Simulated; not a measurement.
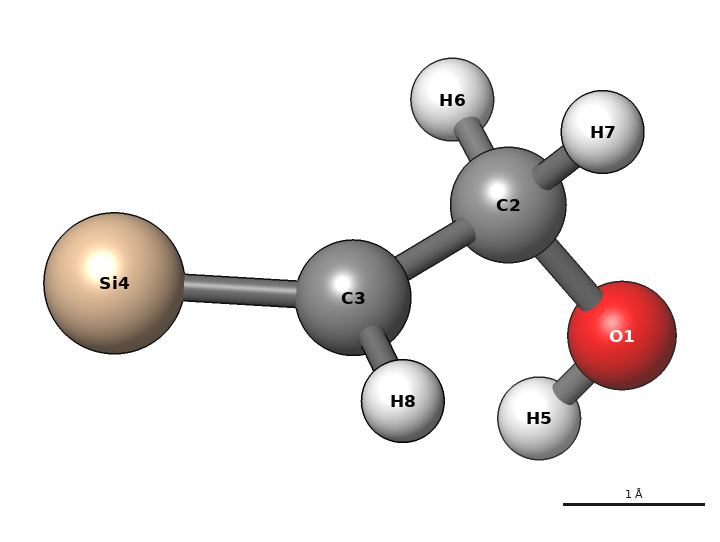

The view is orthographic, and the bar gives the scale. The computed structure is the end point of a PBE0-D4/def2-TZVP optimisation. No frequency run is at hand to confirm it as a minimum.

Write Cartesian coordinates in Å in the frame of the picture: x to the right, y up, z towards the viewer, origin at the mean of the atomic positions.

```xyz
8
C2H4OSi
O    1.23  -0.46  -0.83
C    0.42   0.48  -0.14
C   -0.69  -0.19   0.62
Si  -2.39  -0.08   0.59
H    0.64  -1.05  -1.30
H    0.02   1.23  -0.83
H    1.09   1.00   0.55
H   -0.33  -0.92   1.35
```

The PBE0-D4/def2-TZVP run behind this (8 atoms in its input) took 61 s of wall time on 2 threads of Arm Neoverse V2. The host was shared, so the time is rough. The program was a development build.
